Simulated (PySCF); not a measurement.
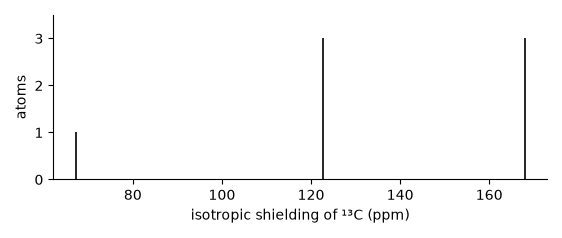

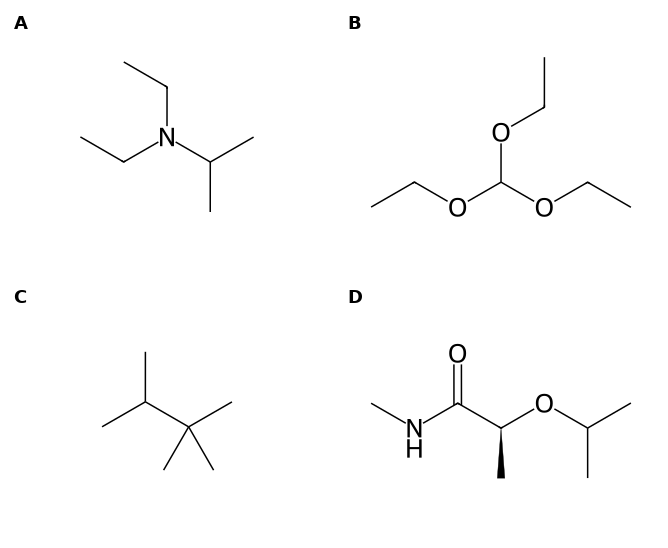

The sticks are computed shieldings of one of the molecules, for one fixed geometry (PBE0-D3(BJ)/def2-SVP) with near-equal lines merged to their mean. Low shielding means a high chemical shift. Method: GIAO PBE0/pcSseg-1 NMR shielding, non-relativistic, gas phase (PySCF 2.14.0).

### Which molecule gives this pattern?

B, `CCOC(OCC)OCC`. Its 7 C atoms give lines at 67.2, 122.8 (3 atoms), 167.9 (3 atoms) ppm.

Cost: 4 timed runs behind this (PBE0/pcSseg-1 NMR shielding; inputs of 23 to 26 atoms) took 33 to 47 s of wall time each, on one thread (processor not recorded).
